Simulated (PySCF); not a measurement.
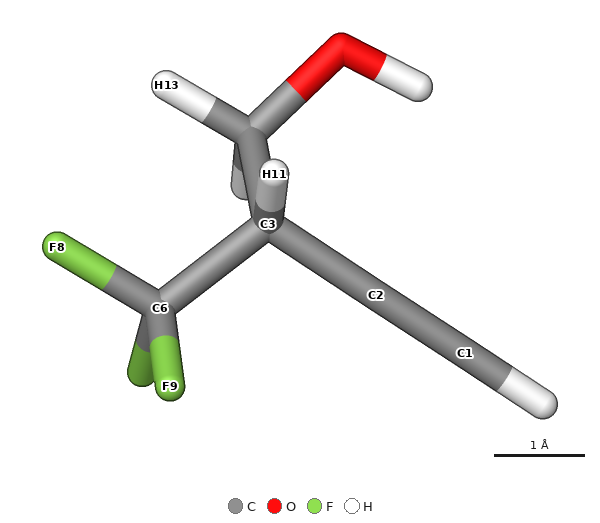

The input geometry (stick view, seen at a tilt; atoms are numbered from 1 in the order of the input).

Run report: C₅H₅F₃O, excited-state calculation

The run: excited-state calculation of C₅H₅F₃O. Method and program: TDDFT PW91/def2-SVP, vertical, gas phase, core orbitals frozen in the response (PySCF 2.14.0).

The run did not end well. The geometry comes from this level: GFN2-xTB.

**Input file**
```
{"job": {"kind": "uv", "xc": "PW91", "basis": "def2-SVP", "nstates": 1, "ntriplets": 0, "tda": false, "scf": {"max_cycle": 8}}, "charge": 0, "multiplicity": 1}
C     -1.768034    -1.478443    -0.869802
C     -0.791751    -0.822871    -0.651053
C      0.361496     0.004020    -0.340981
C     -0.073559     1.305336     0.377369
O     -0.834530     2.127787    -0.455845
C      1.323621    -0.785617     0.540331
F      0.778925    -1.131005     1.715017
F      2.430368    -0.081773     0.825545
F      1.735454    -1.918439    -0.043503
H     -2.609724    -2.068344    -1.080052
H      0.893273     0.261362    -1.264916
H     -0.620474     1.041177     1.293650
H      0.812779     1.885170     0.647212
H     -1.638522     1.661166    -0.715138
```

The first line tells a small driver script what to run in PySCF; the rest is the geometry in Å.

Machine: 1 CPU thread, shared host.

Launch command:
```bash
OMP_NUM_THREADS=1 python <driver script> task.json out
```

**The program's output**
```
final grid: 128920 points
cycle   1  E = -567.3587937803  dE =  1.309e+00  |g| = 1.181e+00  |ddm| = 4.293e+00
cycle   2  E = -566.6438447223  dE =  7.149e-01  |g| = 2.335e+00  |ddm| = 4.657e+00
cycle   3  E = -567.5901069994  dE = -9.463e-01  |g| = 3.024e-01  |ddm| = 3.650e+00
cycle   4  E = -567.6001168941  dE = -1.001e-02  |g| = 2.378e-01  |ddm| = 4.908e-01
cycle   5  E = -567.6137247869  dE = -1.361e-02  |g| = 6.300e-02  |ddm| = 2.277e-01
cycle   6  E = -567.6146827017  dE = -9.579e-04  |g| = 1.335e-02  |ddm| = 7.613e-02
cycle   7  E = -567.6147193042  dE = -3.660e-05  |g| = 4.022e-03  |ddm| = 1.619e-02
cycle   8  E = -567.6147222838  dE = -2.980e-06  |g| = 1.017e-03  |ddm| = 4.625e-03
SCF not converged, last energy = -567.6147222838
```

**What the run reported**

- outcome: not converged
- total energy: −567.614722 hartree
- HOMO: −6.43 eV
- LUMO: −0.45 eV
- dipole moment: 1.73 D
- wall time: 12 s
- peak memory: 0.5 GiB

**Diagnosis**

Some settings of this run were drawn to be unusual or wrong. The run did not converge. At least one of its steps failed, so the values that rest on that step are not results.

Hardware: one thread of Arm Neoverse V2. The machine was shared with other jobs.
